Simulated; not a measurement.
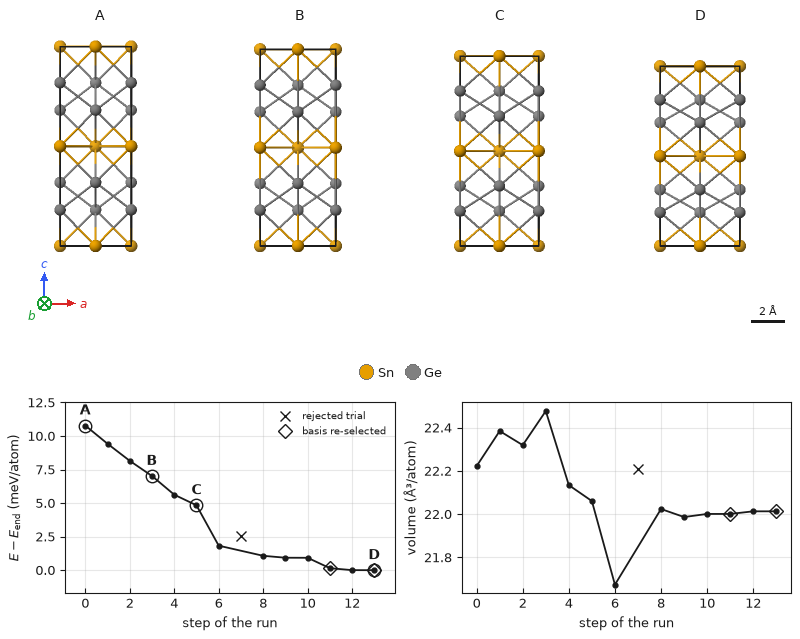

Frames of a relaxation of a crystal of SnGe$_{2}$ (a generated structure, set up in Fmmm), marked on the history of the run. Style: ball-and-stick. Shown: the conventional cell (4 times the calculation's cell), along the b axis. Lengths and directions refer to the drawn axes.

Method: DFT PBE, scalar-relativistic, plane waves, PAW. (plane-wave cutoff 420 eV; k-point mesh 14 × 14 × 14; occupations gaussian; smearing width 0.1 eV; no spin polarisation; cell and atoms relaxed; force threshold 0.01 eV/Å; at most 80 steps)

What happens along the run?

The largest moves relative to the cell, 0.060 Å, are those of Ge atoms. Sn stays in place. The drawn cell changes as follows: a 4.360 → 4.894 Å (+12.3 %), b 5.003 → 4.898 Å (−2.1 %), c 12.226 → 11.020 Å (−9.9 %); the volume changes by −0.9 %. Near-neighbour distances that change, for instance: Ge–Sn 3.897 → 3.453 Å, Ge–Ge 3.014 → 2.819 Å, Sn–Sn 3.318 → 3.462 Å, Ge–Sn 3.342 → 3.198 Å. Bond angles that change, for instance: Ge–Ge–Ge 104.7° → 120.6°, Sn–Ge–Ge 83.1° → 69.8°, Sn–Ge–Sn 89.1° → 99.9°. The space group (tolerance 0.01 Å) goes from Fmmm (No. 69) to I4/mmm (No. 139). The energy falls by 10.8 meV per atom in 10 accepted moves (13 points after the start). Largest force component: 0.05 eV/Å at the start, 0.00051 eV/Å at the end. Pressure: 0.31 GPa at the start and 0.01 GPa at the end. The line search rejected the trial step at point 7 of the run, counted from 0. The SCF was repeated twice at an unchanged geometry on a basis and grid sized afresh for the cell, which shifted the energy by 0.8 meV per atom at most. Cost: 7 min on 1 thread of Intel(R) Xeon(R) Platinum 8488C (Sapphire Rapids), on a shared host, peak memory 0.91 GiB. Energy changes below include the shifts from bases selected anew. From step 0 to 3: volume +1.1 %, energy −3.8 meV per atom. From step 3 to 5: Ge atoms move most (0.02 Å), volume −1.9 %, energy −2.2 meV per atom. From step 5 to 13: Ge atoms move most (0.03 Å), volume −0.2 %, energy −4.8 meV per atom.
